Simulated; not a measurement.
**Geometry relaxation, with input and output: NaYbAs (part 1 of 3)**

- system: NaYbAs (6 atoms in the cell)
- method: DFT with PBE, PAW plane waves

The structure is a generated one, with these elements put on the sites of a known structure type; it need not be a known phase.

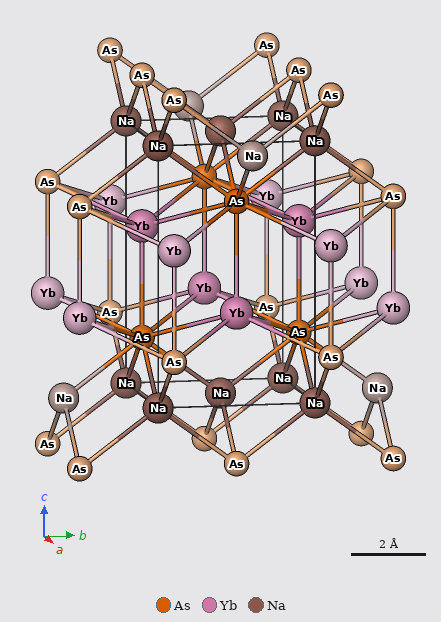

*The starting structure (ball-and-stick view of the cell of the calculation, seen slightly off an axis; neighbours outside the cell are drawn fainter).*

### Input file
```yaml
crystal:
  lattice:
    - [4.38457083, 0.0, 0.0]
    - [0.0, 4.38457083, 0.0]
    - [0.0, 0.0, 7.27331213]
  atoms:
    - { symbol: As, position: [0.0, 0.5, 0.7783] }
    - { symbol: As, position: [0.5, 0.0, 0.2217] }
    - { symbol: Yb, position: [0.0, 0.5, 0.353], spin: 1, spin_axis: [-0.8596, -0.32979, 0.3903] }
    - { symbol: Yb, position: [0.5, 0.0, 0.647], spin: 1, spin_axis: [-0.14274, -0.83318, 0.53426] }
    - { symbol: Na, position: [0.0, 0.0, 0.0] }
    - { symbol: Na, position: [0.5, 0.5, 0.0] }
kpoints:
  mp_grid: { grid: [5, 5, 3], shift: [0, 0, 0] }
magnetization:
  noncollinear: true
  spin_orbit: false
scf:
  occupations: { method: fermi_dirac }
  lower_state_search: "off"
hamiltonian:
  pseudopotentials: { kind: paw }
  xc: pbe
basis:
  ecutwfc: 420
  fft_grid_basis: typed
relax:
  max_steps: 60
  f_tol: 0.03
output:
  forces: true
  stress: true
  eigenvalues: true
  bader: true
  populations: true
  elf: true
  write_potential: true
  volumetric_format: npy
  dos:
    e_range: [-12, 8]
    de: 0.05
    projected: { site_lists: { As: [As], Na: [Na], Yb: [Yb] } }
    method: { smearing: { sigma: 0.1, scheme: gaussian } }
checkpoint:
  read: saved_state
```

Command:
```bash
dft run input.yaml --threads 2 --pin off --max-ram 3584MiB --backend cpu --events-out ev --progress --plain --runs-dir out
```

### Output
```
Warning: output.stress: scf.convergence.dr2_threshold = 1e-7 eV (the SCF's general default) is looser than the 6e-10 eV advised for a printed stress (1e-10 eV for each atom of the cell: 6). What an SCF threshold leaves in a stress goes as its square root, and in the free energy as the threshold itself, and one threshold admits the most on a small cell: of the crystals measured, under no hybrid functional and no lock of the moments, on runs that ended without the residual-converged pass, on stresses that held no estimate of that error, the worst erred by over 100 MPa in a component at 1e-7 eV an atom and by under 5 at 1e-10. Every solve of this run answers to scf.convergence.dr2_threshold, and the tensor of one is reported: a single SCF on the reported geometry and on this run's grids (its basis.xc_grid and basis.ecutrho_ratio typed), with scf.convergence.dr2_threshold at 6e-10 eV or tighter, prints it and tightens no other solve. Else set scf.convergence.dr2_threshold to 6e-10 eV or tighter. The threshold is an SCF's pass mark: one that does not reach it within its budget of iterations ends unconverged, or closes short of it on a stop that the run arms, and scf.convergence.dr2_threshold's page says what that costs each kind of run
Warning: checkpoint.read: basis.xc_grid differs: saved 1, current 2 (points along each axis for each point of the dense box; where the key is left out runs that use forces, runs that use the stress, dielectric runs by a finite field, finite-displacement phonons, runs of phonons.displacement_patterns under a GGA or a meta-GGA, phonons by method: dfpt, dielectric runs by the response, runs on support functions, runs on PAW files under a meta-GGA or a hybrid on one, runs at kind: all_electron or under a hybrid on a GGA, runs under a text's formulas of a gradient, and runs on PAW files that evaluate rPW86 or Becke's exchange or LYP's correlation can take a finer level, which can go by the root key accuracy; a number is taken as typed: the saved number, typed, holds this deck to the state's level, where the deck is accepted there); the SCF iterates at this deck's level from the saved density; a trajectory continued from that state goes on on another energy surface; basis.xc_grid: 1, typed and accepted, keeps it on the saved one
Yb: projections on atomic orbitals take those of the free atom [Kr 4d10] 4f14 5s2 5p6 5d0 6s2, of charge +0.00 (hamiltonian.pseudopotentials.projection_atoms); the dataset's partial waves leave at most 1.5e-4 of an orbital's norm unspanned inside its sphere
Engine: dft, aarch64-unknown-linux-gnu
Pseudopotentials: kind: paw
Pseudopotential: As, paw, valence charge 15, recommended cutoff 420 eV (normal), As.paw
Pseudopotential: Yb, paw, valence charge 24, recommended cutoff 420 eV (normal), Yb.paw
Pseudopotential: Na, paw, valence charge 9, recommended cutoff 420 eV (normal), Na.paw
Functional definition: PBE
  parameter kappa = 0.804
  parameter beta = 0.06672455060314922
  exchange = pbe_x(kappa = kappa, mu = beta*pi^2/3)
  correlation = pbe_c(beta = beta)
Crystal: 6 atoms, lattice volume = 139.826 Å³
Basis set: ecut = 420 eV, 2745 PW (Γ), exchange–correlation on 60×60×100 points (8 copies of the dense FFT grid, shifted against one another)
Bands: 116, of which v1, the nominal top of the filled ones, is band 96 counted from 1 (95 counted from 0)
Symmetry: 16 space group operations + 16 with time reversal
Moments: of one size on atoms that these operations exchange, one fixing the others by the rotation that the starting moments gave each, and all in one plane where the starting moments lie in one or along one axis (crystal.symmetry.detect: false holds none)
k-points: 12 of 75
Non-local potential: As, projectors of the file, l = 0: 2, l = 1: 2, l = 2: 3, l = 3: 1
Non-local potential: Yb, projectors of the file, l = 0: 3, l = 1: 2, l = 2: 2, l = 3: 3
Non-local potential: Na, projectors of the file, l = 0: 3, l = 1: 2, l = 2: 1
PAW form: soft (Blöchl's): semilocal exchange-correlation on the pseudo side does not see the compensation charge
PAW one-centre angular grid: As, 590 points (default); XC on 64 Gauss nodes
PAW one-centre angular grid: Yb, 590 points (default); XC on 64 Gauss nodes
PAW one-centre angular grid: Na, 110 points (default); XC on 64 Gauss nodes
Initial density: read from a saved state, or passed on in memory by an earlier SCF of this step, an earlier step, the calling program or the single point that the run made first
Starting moments: Σ|m| = 2 μB on 2 of 6 sites; this step starts from the density that it was given
Initial wavefunctions: pseudopotential atomic-orbital guess
Functional: x = pbe(κ = 0.804, μ = 0.2195149727645171), c = pbe(β = 0.06672455060314922)
iter 1 solved again at ethr=9.28e-6 eV; its pass at ethr=3.10e-3 eV (dr2=8.91e-3 eV) is discarded
SCF iter   1: F=—  HF=-40278.944208 eV  |F-HF|=—  |Δ(HF+E_count)|=         —  Δρ=3.54e-3  dr2=9.60e-3  dr2_m=7.89e-5  ethr=9.28e-6  |M|=3.04e-4 ∫|m|=3.37e-3 μB  |m|>n=0.0e0 m-floor=0.0e0 τ_xc=5.5e-4 mc-row=0.0e0  β_m=0.30  ⟨swp⟩=2.1  Hψ=7815  notcnv=0
preconditioner: auto → Kerker (q_TF=auto, 2.563 Å⁻¹)  [metal: Δε(μ)=0.155 eV  Ē_g=12.519 eV  σ=0.100 eV  W_gap=0.35  n_scr=36 (ndim 8)  ℏωp=25.9 eV  f_vac=0.000  D(μ)=2.55/eV (n_scr^D=16)]
spin=Noncollinear: Kerker preconditioning applied to the charge; magnetization (m_x, m_y, m_z) channels mix plain (no charge-response kernel on spin).
SCF iter   2: F=—  HF=-40278.953166 eV  |F-HF|=—  |Δ(HF+E_count)|=   8.96e-3  Δρ=2.84e-3  dr2=5.72e-3  dr2_m=3.90e-5  ethr=9.28e-6  |M|=2.41e-4 ∫|m|=2.76e-3 μB  |m|>n=0.0e0 m-floor=0.0e0 τ_xc=2.9e-4 mc-row=0.0e0  β_m=0.30  ⟨swp⟩=2.0  Hψ=1738  notcnv=0
SCF iter   3: F=—  HF=-40278.956305 eV  |F-HF|=—  |Δ(HF+E_count)|=   3.14e-3  Δρ=2.73e-3  dr2=8.05e-3  dr2_m=1.93e-5  ethr=5.95e-6  |M|=2.49e-4 ∫|m|=2.32e-3 μB  |m|>n=0.0e0 m-floor=0.0e0 τ_xc=1.5e-4 mc-row=0.0e0  β_m=0.30  ⟨swp⟩=2.0  Hψ=1734  notcnv=0
SCF iter   4: F=—  HF=-40278.960216 eV  |F-HF|=—  |Δ(HF+E_count)|=   3.91e-3  Δρ=3.40e-4  dr2=7.28e-5  dr2_m=9.62e-6  ethr=5.95e-6  |M|=2.10e-4 ∫|m|=1.77e-3 μB  |m|>n=0.0e0 m-floor=0.0e0 τ_xc=8.2e-5 mc-row=0.0e0  β_m=0.30  ⟨swp⟩=2.0  Hψ=1911  notcnv=0
SCF iter   5: F=—  HF=-40278.960247 eV  |F-HF|=—  |Δ(HF+E_count)|=   3.16e-5  Δρ=2.28e-4  dr2=4.17e-5  dr2_m=4.81e-6  ethr=7.59e-8  |M|=1.77e-4 ∫|m|=1.44e-3 μB  |m|>n=0.0e0 m-floor=0.0e0 τ_xc=4.4e-5 mc-row=0.0e0  β_m=1.00  ⟨swp⟩=2.0  Hψ=2523  notcnv=0
SCF iter   6: F=—  HF=-40278.960473 eV  |F-HF|=—  |Δ(HF+E_count)|=   2.25e-4  Δρ=4.66e-4  dr2=2.63e-4  dr2_m=5.83e-7  ethr=4.34e-8  |M|=6.63e-5 ∫|m|=8.12e-4 μB  |m|>n=0.0e0 m-floor=0.0e0 τ_xc=1.0e-5 mc-row=0.0e0  β_m=0.30  ⟨swp⟩=2.4  Hψ=2586  notcnv=0
SCF iter   7: F=—  HF=-40278.960450 eV  |F-HF|=—  |Δ(HF+E_count)|=   2.24e-5  Δρ=2.76e-4  dr2=9.68e-5  dr2_m=2.95e-7  ethr=4.34e-8  |M|=5.51e-5 ∫|m|=6.82e-4 μB  |m|>n=0.0e0 m-floor=0.0e0 τ_xc=5.9e-6 mc-row=0.0e0  β_m=0.30  ⟨swp⟩=2.1  Hψ=2303  notcnv=0
SCF iter   8: F=—  HF=-40278.960443 eV  |F-HF|=—  |Δ(HF+E_count)|=   7.53e-6  Δρ=7.94e-5  dr2=9.16e-6  dr2_m=1.51e-7  ethr=4.34e-8  |M|=4.58e-5 ∫|m|=5.82e-4 μB  |m|>n=0.0e0 m-floor=0.0e0 τ_xc=3.5e-6 mc-row=0.0e0  β_m=0.30  ⟨swp⟩=2.0  Hψ=1770  notcnv=0
SCF iter   9: F=—  HF=-40278.960446 eV  |F-HF|=—  |Δ(HF+E_count)|=   3.61e-6  Δρ=1.36e-4  dr2=2.00e-5  dr2_m=7.86e-8  ethr=9.54e-9  |M|=3.83e-5 ∫|m|=4.94e-4 μB  |m|>n=0.0e0 m-floor=0.0e0 τ_xc=2.1e-6 mc-row=0.0e0  β_m=0.30  ⟨swp⟩=2.0  Hψ=2520  notcnv=0
SCF iter  10: F=—  HF=-40278.960448 eV  |F-HF|=—  |Δ(HF+E_count)|=   1.42e-6  Δρ=1.18e-4  dr2=1.59e-5  dr2_m=4.18e-8  ethr=9.54e-9  |M|=3.18e-5 ∫|m|=4.25e-4 μB  |m|>n=0.0e0 m-floor=0.0e0 τ_xc=1.3e-6 mc-row=0.0e0  β_m=0.30  ⟨swp⟩=1.0  Hψ=1392  notcnv=0
Mixer restart at iter 10: flushing history
spin-set hold released at iteration 10 (site moments contracting): the magnetisation degrees of freedom join the quasi-Newton model from the next iteration; the mixer history was flushed
SCF iter  11: F=—  HF=-40278.960449 eV  |F-HF|=—  |Δ(HF+E_count)|=   1.80e-6  Δρ=9.26e-5  dr2=9.98e-6  dr2_m=2.31e-8  ethr=9.54e-9  |M|=2.63e-5 ∫|m|=3.62e-4 μB  |m|>n=0.0e0 m-floor=0.0e0 τ_xc=7.8e-7 mc-row=0.0e0  β_m=0.22  ⟨swp⟩=2.0  Hψ=2124  notcnv=0
SCF iter  12: F=—  HF=-40278.960447 eV  |F-HF|=—  |Δ(HF+E_count)|=   2.53e-6  Δρ=3.93e-5  dr2=1.79e-6  dr2_m=2.11e-8  ethr=9.54e-9  |M|=2.55e-5 ∫|m|=3.53e-4 μB  |m|>n=0.0e0 m-floor=0.0e0 τ_xc=7.2e-7 mc-row=0.0e0  β_m=0.31  ⟨swp⟩=2.0  Hψ=1732  notcnv=0
SCF iter  13: F=—  HF=-40278.960447 eV  |F-HF|=—  |Δ(HF+E_count)|=   2.57e-7  Δρ=8.20e-6  dr2=1.08e-7  dr2_m=4.38e-9  ethr=1.87e-9  |M|=1.51e-5 ∫|m|=2.39e-4 μB  |m|>n=0.0e0 m-floor=0.0e0 τ_xc=1.5e-7 mc-row=0.0e0  β_m=0.56  ⟨swp⟩=1.3  Hψ=1588  notcnv=0
iter 14 did not close the SCF: its close was put off for a magnetic moment that had not settled (scf_convergence_deferred on its scf_iter line)
SCF iter  14: F=-40278.960447 eV  HF=-40278.960447 eV  |F-HF|=1.03e-9  |Δ(HF+E_count)|=   5.36e-8  Δρ=7.91e-6  dr2=5.66e-8  dr2_m=9.43e-10  ethr=1.04e-10  |M|=5.92e-6 ∫|m|=1.10e-4 μB  |m|>n=0.0e0 m-floor=0.0e0 τ_xc=1.2e-10 mc-row=0.0e0  β_m=0.78  ⟨swp⟩=10.6  Hψ=11763  notcnv=0
iter 15 did not close the SCF: its close was put off for a magnetic moment that had not settled (scf_convergence_deferred on its scf_iter line)
SCF iter  15: F=-40278.960447 eV  HF=-40278.960447 eV  |F-HF|=9.15e-9  |Δ(HF+E_count)|=   7.58e-9  Δρ=4.79e-6  dr2=2.28e-8  dr2_m=5.79e-10  ethr=5.90e-11  |M|=3.51e-6 ∫|m|=7.58e-5 μB  |m|>n=0.0e0 m-floor=0.0e0 τ_xc=2.4e-10 mc-row=0.0e0  β_m=0.85  ⟨swp⟩=6.8  Hψ=8949  notcnv=0
iter 16 did not close the SCF: its close was put off for a magnetic moment that had not settled (scf_convergence_deferred on its scf_iter line)
SCF iter  16: F=-40278.960447 eV  HF=-40278.960447 eV  |F-HF|=5.09e-10  |Δ(HF+E_count)|=   2.69e-9  Δρ=5.64e-7  dr2=4.93e-10  dr2_m=1.46e-10  ethr=2.38e-11  |M|=1.59e-6 ∫|m|=4.01e-5 μB  |m|>n=0.0e0 m-floor=0.0e0 τ_xc=3.9e-11 mc-row=0.0e0  β_m=0.79  ⟨swp⟩=6.7  Hψ=9369  notcnv=0
SCF iter  17: F=-40278.960447 eV  HF=-40278.960447 eV  |F-HF|=5.82e-11  |Δ(HF+E_count)|=  1.16e-10  Δρ=2.29e-7  dr2=7.10e-11  dr2_m=2.72e-11  ethr=1.00e-12  |M|=2.86e-7 ∫|m|=1.56e-5 μB  |m|>n=0.0e0 m-floor=0.0e0 τ_xc=1.0e-11 mc-row=0.0e0  ⟨swp⟩=5.8  Hψ=8727  notcnv=0
WARN: the starting moments were not kept: the SCF closed with an absolute magnetisation of 1.5e-5 μB, where they sum to 2 μB in size (2 sites). That is at most 0.1 of that sum. Measured as dr2_m measures the in/out step, that magnetisation stands 4.1e-11 eV from none, at or under the dr2_threshold of 1.0e-7 eV: it is no larger than a step whose dr2_m would equal this threshold. The system may hold no moment; this SCF shows only that its start led to no more than that. This SCF took its magnetisation from a saved state (the deck's checkpoint.read, a session's seed or a resume), or from the single point or search that the run made first, and not from the starting moments. Where the run's atoms have moved since that state, how it is taken is a key of its own (checkpoint.density_extrapolation: follow_atoms, where typed, takes the whole of its magnetisation to them with its atoms, but for some exceptions; the density_extrapolation keyword of a session's seed is the same key). To be rid of a resumed run's state, run its deck in a fresh run directory. To be rid of the state of a single point that the run made first, give starting moments in the input or, where a deck that gives them still makes one, type scf.lower_state_search: off. To try another start, run it without that state.
SCF 1 converged in 17 iterations: F = -40278.960447 eV  dr2 = 7.10e-11
  greatest PAW one-centre occupation: 0.999 electrons in one spin orbital (limit 2), on the Na atom at site 5 (counted from 0), in its partial waves of l = 0
relax step   1: F+E_penalty+E_count = -40278.96044716 eV  Δ(F+E_penalty+E_count) = +0.000e0 eV  max|allowed force component| = 2.144e0 eV/Å  Δτ_max = 0.0000 Å  (17 SCF iters, accepted)
Moments: of one size on atoms that these operations exchange, one fixing the others by the rotation that the starting moments gave each, and all in one plane where the starting moments lie in one or along one axis (crystal.symmetry.detect: false holds none)
Initial density: handed on by an earlier stage of this run
Initial wavefunctions: those handed on with the density
iter 1 solved again at ethr=1.28e-4 eV; its pass at ethr=3.10e-3 eV (dr2=1.23e-1 eV) is discarded
```

Timing: the run behind this (6 atoms in its input) took 4.6 min (wall time) on 2 threads (processor not recorded). The program was a development build.
